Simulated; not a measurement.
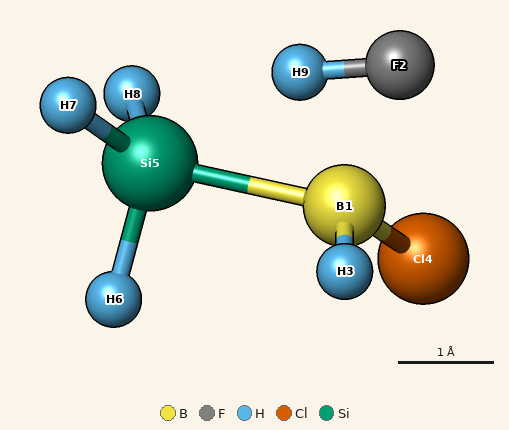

The input geometry (ball-and-stick view, seen at a tilt; atoms are numbered from 1 in the order of the input).

# BSiH5ClF: molecular dynamics (part 1 of 3)

System: BSiH5ClF.
Method: RKS PBE0/def2-SVP.

It belongs to a series of runs on one base structure; here: dynamics from the highest image of the converged band. Figures and captions count atoms from 1; the log counts them from 0 in places.

## Input file
```yaml
crystal:
  periodic: [false, false, false]
  atoms:
    - { symbol: B, position_ang: [-0.162998, -0.27362, 0.070781] }
    - { symbol: F, position_ang: [0.221759, 0.563724, 1.44034] }
    - { symbol: H, position_ang: [0.773868, -0.187838, -0.677777] }
    - { symbol: Cl, position_ang: [-1.777316, 0.213496, -0.488874] }
    - { symbol: Si, position_ang: [-0.269202, -2.299447, 0.789935] }
    - { symbol: H, position_ang: [-0.419303, -2.886019, -0.573637] }
    - { symbol: H, position_ang: [0.952296, -2.879701, 1.430724] }
    - { symbol: H, position_ang: [-1.470184, -2.614851, 1.619101] }
    - { symbol: H, position_ang: [0.086879, -0.530244, 1.511807] }
basis:
  gaussian: { orbitals: def2-SVP }
hamiltonian:
  xc: pbe0
md:
  timestep: 0.5
  n_steps: 200
  ensemble: nve
  temperature: 300.0
  initial_velocities: maxwell_boltzmann
  seed: 4325
```

Launch command:
```bash
dft run input.yaml --threads 2 --pin off --max-ram 3072MiB --backend cpu --events-out ev --progress --plain --runs-dir out
```

## Output
```
Engine: dft, x86_64-unknown-linux-gnu
Functional definition: PBE0
  parameter a = 0.25
  parameter kappa = 0.804
  parameter beta = 0.06672455060314922
  exchange = (1 - a)*pbe_x(kappa = kappa, mu = beta*pi^2/3) + a*exact_x
  correlation = pbe_c(beta = beta)
928 factors; integrals over basis functions are off by at most 3.2e-4 eV
mean field evaluation 1: about -23853.4959 eV, gradient 1.9e1 eV
mean field evaluation 2: about -23853.4181 eV, gradient 2.3e1 eV
mean field evaluation 4: about -23854.2708 eV, gradient 1.2e0 eV
mean field evaluation 8: about -23854.3011 eV, gradient 2.0e-2 eV
mean field -23854.30111841 eV, -876.6293970757 hartree, gradient 3.1e-5 eV, S^2 0.000000; 0 other end points of the search recorded, 0 dependent functions left out
the calculation of the forces begins
reference -23854.30114196 eV, -876.6293979411 hartree; 25, 25 occupied and 64, 64 virtual orbitals, 928 factors
md step     0: t =     0.00 fs  T =   300.0 K  F+E_penalty+E_count = -23854.30111841 eV  E_kin = 0.271446 eV  conserved = -23854.02967242 eV  (24 SCF iters)
these checks for a lower state are left out or cut short: starts, cluster_reference, orbital_swaps, neighbouring_geometries, increment
928 factors; integrals over basis functions are off by at most 3.1e-4 eV
mean field evaluation 16: about -23854.2668 eV, gradient 1.1e0 eV
mean field -23854.29642620 eV, -876.6292246399 hartree, gradient 2.4e-5 eV, S^2 0.000000; 0 other end points of the search recorded, 0 dependent functions left out
the calculation of the forces begins
reference -23854.29644973 eV, -876.6292255046 hartree; 25, 25 occupied and 64, 64 virtual orbitals, 928 factors
md step     1: t =     0.50 fs  T =   294.9 K  F+E_penalty+E_count = -23854.29642620 eV  E_kin = 0.266795 eV  conserved = -23854.02963086 eV  (30 SCF iters)
[... from here on the SCF iterations and repeated set-up lines of each step are left out, up to the last step ...]
md step     2: t =     1.00 fs  T =   280.2 K  F+E_penalty+E_count = -23854.28304190 eV  E_kin = 0.253533 eV  conserved = -23854.02950860 eV  (29 SCF iters)
md step     3: t =     1.50 fs  T =   258.2 K  F+E_penalty+E_count = -23854.26292442 eV  E_kin = 0.233598 eV  conserved = -23854.02932615 eV  (30 SCF iters)
md step     4: t =     2.00 fs  T =   232.0 K  F+E_penalty+E_count = -23854.23899378 eV  E_kin = 0.209883 eV  conserved = -23854.02911071 eV  (30 SCF iters)
md step     5: t =     2.50 fs  T =   205.3 K  F+E_penalty+E_count = -23854.21469003 eV  E_kin = 0.185795 eV  conserved = -23854.02889534 eV  (30 SCF iters)
md step     6: t =     3.00 fs  T =   182.1 K  F+E_penalty+E_count = -23854.19344804 eV  E_kin = 0.164734 eV  conserved = -23854.02871422 eV  (31 SCF iters)
md step     7: t =     3.50 fs  T =   165.3 K  F+E_penalty+E_count = -23854.17815151 eV  E_kin = 0.149554 eV  conserved = -23854.02859779 eV  (30 SCF iters)
md step     8: t =     4.00 fs  T =   157.0 K  F+E_penalty+E_count = -23854.17064984 eV  E_kin = 0.142083 eV  conserved = -23854.02856654 eV  (24 SCF iters)
md step     9: t =     4.50 fs  T =   157.8 K  F+E_penalty+E_count = -23854.17143836 eV  E_kin = 0.142813 eV  conserved = -23854.02862558 eV  (24 SCF iters)
md step    10: t =     5.00 fs  T =   166.7 K  F+E_penalty+E_count = -23854.17958592 eV  E_kin = 0.150824 eV  conserved = -23854.02876166 eV  (25 SCF iters)
md step    11: t =     5.50 fs  T =   181.2 K  F+E_penalty+E_count = -23854.19294285 eV  E_kin = 0.163996 eV  conserved = -23854.02894702 eV  (30 SCF iters)
md step    12: t =     6.00 fs  T =   198.3 K  F+E_penalty+E_count = -23854.20858101 eV  E_kin = 0.179435 eV  conserved = -23854.02914585 eV  (30 SCF iters)
md step    13: t =     6.50 fs  T =   214.4 K  F+E_penalty+E_count = -23854.22335982 eV  E_kin = 0.194037 eV  conserved = -23854.02932262 eV  (30 SCF iters)
md step    14: t =     7.00 fs  T =   226.6 K  F+E_penalty+E_count = -23854.23449041 eV  E_kin = 0.205041 eV  conserved = -23854.02944905 eV  (31 SCF iters)
md step    15: t =     7.50 fs  T =   232.6 K  F+E_penalty+E_count = -23854.23999555 eV  E_kin = 0.210490 eV  conserved = -23854.02950558 eV  (31 SCF iters)
md step    16: t =     8.00 fs  T =   231.6 K  F+E_penalty+E_count = -23854.23902245 eV  E_kin = 0.209540 eV  conserved = -23854.02948271 eV  (25 SCF iters)
md step    17: t =     8.50 fs  T =   223.9 K  F+E_penalty+E_count = -23854.23199988 eV  E_kin = 0.202620 eV  conserved = -23854.02937988 eV  (30 SCF iters)
md step    18: t =     9.00 fs  T =   211.6 K  F+E_penalty+E_count = -23854.22064580 eV  E_kin = 0.191441 eV  conserved = -23854.02920478 eV  (30 SCF iters)
md step    19: t =     9.50 fs  T =   197.7 K  F+E_penalty+E_count = -23854.20781827 eV  E_kin = 0.178840 eV  conserved = -23854.02897860 eV  (30 SCF iters)
md step    20: t =    10.00 fs  T =   186.1 K  F+E_penalty+E_count = -23854.19716421 eV  E_kin = 0.168427 eV  conserved = -23854.02873737 eV  (30 SCF iters)
md step    21: t =    10.50 fs  T =   181.3 K  F+E_penalty+E_count = -23854.19253527 eV  E_kin = 0.164003 eV  conserved = -23854.02853237 eV  (30 SCF iters)
md step    22: t =    11.00 fs  T =   186.5 K  F+E_penalty+E_count = -23854.19718283 eV  E_kin = 0.168760 eV  conserved = -23854.02842313 eV  (30 SCF iters)
md step    23: t =    11.50 fs  T =   203.8 K  F+E_penalty+E_count = -23854.21284860 eV  E_kin = 0.184386 eV  conserved = -23854.02846262 eV  (29 SCF iters)
md step    24: t =    12.00 fs  T =   232.4 K  F+E_penalty+E_count = -23854.23898497 eV  E_kin = 0.210309 eV  conserved = -23854.02867581 eV  (29 SCF iters)
md step    25: t =    12.50 fs  T =   269.0 K  F+E_penalty+E_count = -23854.27243148 eV  E_kin = 0.243396 eV  conserved = -23854.02903571 eV  (29 SCF iters)
md step    26: t =    13.00 fs  T =   307.7 K  F+E_penalty+E_count = -23854.30790019 eV  E_kin = 0.278455 eV  conserved = -23854.02944514 eV  (30 SCF iters)
md step    27: t =    13.50 fs  T =   342.4 K  F+E_penalty+E_count = -23854.33951295 eV  E_kin = 0.309772 eV  conserved = -23854.02974138 eV  (29 SCF iters)
md step    28: t =    14.00 fs  T =   368.6 K  F+E_penalty+E_count = -23854.36323917 eV  E_kin = 0.333481 eV  conserved = -23854.02975773 eV  (29 SCF iters)
md step    29: t =    14.50 fs  T =   386.6 K  F+E_penalty+E_count = -23854.37923758 eV  E_kin = 0.349781 eV  conserved = -23854.02945680 eV  (29 SCF iters)
md step    30: t =    15.00 fs  T =   401.4 K  F+E_penalty+E_count = -23854.39219128 eV  E_kin = 0.363151 eV  conserved = -23854.02903996 eV  (29 SCF iters)
md step    31: t =    15.50 fs  T =   419.3 K  F+E_penalty+E_count = -23854.40821996 eV  E_kin = 0.379361 eV  conserved = -23854.02885871 eV  (29 SCF iters)
md step    32: t =    16.00 fs  T =   442.9 K  F+E_penalty+E_count = -23854.42986030 eV  E_kin = 0.400758 eV  conserved = -23854.02910238 eV  (29 SCF iters)
md step    33: t =    16.50 fs  T =   468.5 K  F+E_penalty+E_count = -23854.45349529 eV  E_kin = 0.423902 eV  conserved = -23854.02959304 eV  (25 SCF iters)
md step    34: t =    17.00 fs  T =   488.5 K  F+E_penalty+E_count = -23854.47197205 eV  E_kin = 0.442012 eV  conserved = -23854.02995976 eV  (29 SCF iters)
md step    35: t =    17.50 fs  T =   497.4 K  F+E_penalty+E_count = -23854.47998874 eV  E_kin = 0.450020 eV  conserved = -23854.02996875 eV  (29 SCF iters)
md step    36: t =    18.00 fs  T =   495.1 K  F+E_penalty+E_count = -23854.47761749 eV  E_kin = 0.447971 eV  conserved = -23854.02964603 eV  (29 SCF iters)
md step    37: t =    18.50 fs  T =   487.2 K  F+E_penalty+E_count = -23854.47004159 eV  E_kin = 0.440868 eV  conserved = -23854.02917335 eV  (29 SCF iters)
md step    38: t =    19.00 fs  T =   482.0 K  F+E_penalty+E_count = -23854.46485185 eV  E_kin = 0.436107 eV  conserved = -23854.02874491 eV  (29 SCF iters)
md step    39: t =    19.50 fs  T =   486.8 K  F+E_penalty+E_count = -23854.46900140 eV  E_kin = 0.440505 eV  conserved = -23854.02849640 eV  (29 SCF iters)
md step    40: t =    20.00 fs  T =   506.3 K  F+E_penalty+E_count = -23854.48658056 eV  E_kin = 0.458083 eV  conserved = -23854.02849767 eV  (29 SCF iters)
md step    41: t =    20.50 fs  T =   540.3 K  F+E_penalty+E_count = -23854.51763261 eV  E_kin = 0.488870 eV  conserved = -23854.02876262 eV  (30 SCF iters)
md step    42: t =    21.00 fs  T =   584.3 K  F+E_penalty+E_count = -23854.55791274 eV  E_kin = 0.528663 eV  conserved = -23854.02924935 eV  (29 SCF iters)
md step    43: t =    21.50 fs  T =   629.7 K  F+E_penalty+E_count = -23854.59961558 eV  E_kin = 0.569775 eV  conserved = -23854.02984059 eV  (30 SCF iters)
md step    44: t =    22.00 fs  T =   666.4 K  F+E_penalty+E_count = -23854.63333160 eV  E_kin = 0.603005 eV  conserved = -23854.03032659 eV  (29 SCF iters)
md step    45: t =    22.50 fs  T =   686.3 K  F+E_penalty+E_count = -23854.65138768 eV  E_kin = 0.620941 eV  conserved = -23854.03044683 eV  (29 SCF iters)
md step    46: t =    23.00 fs  T =   687.1 K  F+E_penalty+E_count = -23854.65179044 eV  E_kin = 0.621743 eV  conserved = -23854.03004713 eV  (28 SCF iters)
md step    47: t =    23.50 fs  T =   675.3 K  F+E_penalty+E_count = -23854.64032295 eV  E_kin = 0.611016 eV  conserved = -23854.02930656 eV  (28 SCF iters)
md step    48: t =    24.00 fs  T =   662.0 K  F+E_penalty+E_count = -23854.62773615 eV  E_kin = 0.599004 eV  conserved = -23854.02873215 eV  (28 SCF iters)
md step    49: t =    24.50 fs  T =   656.1 K  F+E_penalty+E_count = -23854.62239417 eV  E_kin = 0.593651 eV  conserved = -23854.02874347 eV  (28 SCF iters)
md step    50: t =    25.00 fs  T =   657.7 K  F+E_penalty+E_count = -23854.62434028 eV  E_kin = 0.595105 eV  conserved = -23854.02923539 eV  (28 SCF iters)
md step    51: t =    25.50 fs  T =   659.8 K  F+E_penalty+E_count = -23854.62672235 eV  E_kin = 0.597008 eV  conserved = -23854.02971425 eV  (26 SCF iters)
md step    52: t =    26.00 fs  T =   655.3 K  F+E_penalty+E_count = -23854.62276466 eV  E_kin = 0.592955 eV  conserved = -23854.02980990 eV  (28 SCF iters)
md step    53: t =    26.50 fs  T =   642.9 K  F+E_penalty+E_count = -23854.61123538 eV  E_kin = 0.581712 eV  conserved = -23854.02952371 eV  (28 SCF iters)
md step    54: t =    27.00 fs  T =   627.3 K  F+E_penalty+E_count = -23854.59666185 eV  E_kin = 0.567577 eV  conserved = -23854.02908499 eV  (28 SCF iters)
md step    55: t =    27.50 fs  T =   615.9 K  F+E_penalty+E_count = -23854.58600890 eV  E_kin = 0.557278 eV  conserved = -23854.02873074 eV  (28 SCF iters)
md step    56: t =    28.00 fs  T =   614.9 K  F+E_penalty+E_count = -23854.58501172 eV  E_kin = 0.556412 eV  conserved = -23854.02859977 eV  (28 SCF iters)
md step    57: t =    28.50 fs  T =   626.8 K  F+E_penalty+E_count = -23854.59587285 eV  E_kin = 0.567138 eV  conserved = -23854.02873510 eV  (28 SCF iters)
md step    58: t =    29.00 fs  T =   649.1 K  F+E_penalty+E_count = -23854.61646717 eV  E_kin = 0.587351 eV  conserved = -23854.02911616 eV  (28 SCF iters)
md step    59: t =    29.50 fs  T =   675.3 K  F+E_penalty+E_count = -23854.64067167 eV  E_kin = 0.611006 eV  conserved = -23854.02966611 eV  (28 SCF iters)
md step    60: t =    30.00 fs  T =   695.7 K  F+E_penalty+E_count = -23854.65968393 eV  E_kin = 0.629448 eV  conserved = -23854.03023579 eV  (28 SCF iters)
md step    61: t =    30.50 fs  T =   700.7 K  F+E_penalty+E_count = -23854.66455680 eV  E_kin = 0.633975 eV  conserved = -23854.03058210 eV  (28 SCF iters)
md step    62: t =    31.00 fs  T =   684.8 K  F+E_penalty+E_count = -23854.65008232 eV  E_kin = 0.619651 eV  conserved = -23854.03043163 eV  (28 SCF iters)
md step    63: t =    31.50 fs  T =   651.1 K  F+E_penalty+E_count = -23854.61885039 eV  E_kin = 0.589155 eV  conserved = -23854.02969586 eV  (28 SCF iters)
md step    64: t =    32.00 fs  T =   611.7 K  F+E_penalty+E_count = -23854.58220739 eV  E_kin = 0.553488 eV  conserved = -23854.02871987 eV  (28 SCF iters)
md step    65: t =    32.50 fs  T =   582.1 K  F+E_penalty+E_count = -23854.55482871 eV  E_kin = 0.526662 eV  conserved = -23854.02816630 eV  (28 SCF iters)
md step    66: t =    33.00 fs  T =   570.9 K  F+E_penalty+E_count = -23854.54501476 eV  E_kin = 0.516601 eV  conserved = -23854.02841416 eV  (28 SCF iters)
md step    67: t =    33.50 fs  T =   574.8 K  F+E_penalty+E_count = -23854.54925790 eV  E_kin = 0.520109 eV  conserved = -23854.02914852 eV  (28 SCF iters)
md step    68: t =    34.00 fs  T =   582.4 K  F+E_penalty+E_count = -23854.55667023 eV  E_kin = 0.526939 eV  conserved = -23854.02973147 eV  (28 SCF iters)
md step    69: t =    34.50 fs  T =   584.0 K  F+E_penalty+E_count = -23854.55825068 eV  E_kin = 0.528434 eV  conserved = -23854.02981646 eV  (28 SCF iters)
md step    70: t =    35.00 fs  T =   577.8 K  F+E_penalty+E_count = -23854.55231260 eV  E_kin = 0.522822 eV  conserved = -23854.02949068 eV  (26 SCF iters)
md step    71: t =    35.50 fs  T =   568.7 K  F+E_penalty+E_count = -23854.54356370 eV  E_kin = 0.514531 eV  conserved = -23854.02903273 eV  (29 SCF iters)
md step    72: t =    36.00 fs  T =   564.0 K  F+E_penalty+E_count = -23854.53900297 eV  E_kin = 0.510316 eV  conserved = -23854.02868704 eV  (29 SCF iters)
md step    73: t =    36.50 fs  T =   569.7 K  F+E_penalty+E_count = -23854.54404911 eV  E_kin = 0.515458 eV  conserved = -23854.02859105 eV  (28 SCF iters)
md step    74: t =    37.00 fs  T =   587.3 K  F+E_penalty+E_count = -23854.56022971 eV  E_kin = 0.531440 eV  conserved = -23854.02878977 eV  (28 SCF iters)
md step    75: t =    37.50 fs  T =   613.5 K  F+E_penalty+E_count = -23854.58439177 eV  E_kin = 0.555137 eV  conserved = -23854.02925464 eV  (29 SCF iters)
md step    76: t =    38.00 fs  T =   640.3 K  F+E_penalty+E_count = -23854.60921812 eV  E_kin = 0.579347 eV  conserved = -23854.02987109 eV  (29 SCF iters)
md step    77: t =    38.50 fs  T =   657.4 K  F+E_penalty+E_count = -23854.62520726 eV  E_kin = 0.594798 eV  conserved = -23854.03040945 eV  (30 SCF iters)
md step    78: t =    39.00 fs  T =   656.3 K  F+E_penalty+E_count = -23854.62442264 eV  E_kin = 0.593875 eV  conserved = -23854.03054738 eV  (29 SCF iters)
md step    79: t =    39.50 fs  T =   635.9 K  F+E_penalty+E_count = -23854.60543007 eV  E_kin = 0.575388 eV  conserved = -23854.03004202 eV  (30 SCF iters)
md step    80: t =    40.00 fs  T =   605.2 K  F+E_penalty+E_count = -23854.57660904 eV  E_kin = 0.547566 eV  conserved = -23854.02904353 eV  (29 SCF iters)
md step    81: t =    40.50 fs  T =   580.5 K  F+E_penalty+E_count = -23854.55340486 eV  E_kin = 0.525208 eV  conserved = -23854.02819708 eV  (30 SCF iters)
md step    82: t =    41.00 fs  T =   575.2 K  F+E_penalty+E_count = -23854.54862194 eV  E_kin = 0.520479 eV  conserved = -23854.02814284 eV  (29 SCF iters)
md step    83: t =    41.50 fs  T =   590.5 K  F+E_penalty+E_count = -23854.56317608 eV  E_kin = 0.534337 eV  conserved = -23854.02883940 eV  (30 SCF iters)
md step    84: t =    42.00 fs  T =   615.6 K  F+E_penalty+E_count = -23854.58664010 eV  E_kin = 0.556997 eV  conserved = -23854.02964289 eV  (30 SCF iters)
md step    85: t =    42.50 fs  T =   637.2 K  F+E_penalty+E_count = -23854.60653155 eV  E_kin = 0.576521 eV  conserved = -23854.03001057 eV  (30 SCF iters)
md step    86: t =    43.00 fs  T =   648.4 K  F+E_penalty+E_count = -23854.61658468 eV  E_kin = 0.586705 eV  conserved = -23854.02987983 eV  (30 SCF iters)
md step    87: t =    43.50 fs  T =   650.6 K  F+E_penalty+E_count = -23854.61818675 eV  E_kin = 0.588691 eV  conserved = -23854.02949530 eV  (29 SCF iters)
md step    88: t =    44.00 fs  T =   649.7 K  F+E_penalty+E_count = -23854.61695252 eV  E_kin = 0.587829 eV  conserved = -23854.02912361 eV  (27 SCF iters)
md step    89: t =    44.50 fs  T =   651.7 K  F+E_penalty+E_count = -23854.61857129 eV  E_kin = 0.589640 eV  conserved = -23854.02893097 eV  (30 SCF iters)
md step    90: t =    45.00 fs  T =   659.8 K  F+E_penalty+E_count = -23854.62602645 eV  E_kin = 0.597040 eV  conserved = -23854.02898653 eV  (30 SCF iters)
```

Cost: a run of the PBE0/def2-SVP dynamics calculation behind this (9 atoms in its input) took 6.3 min (wall time) on 2 threads of Arm Neoverse V1, with a peak memory of 0.17 GiB. The host was shared with other jobs. The program was a development build.
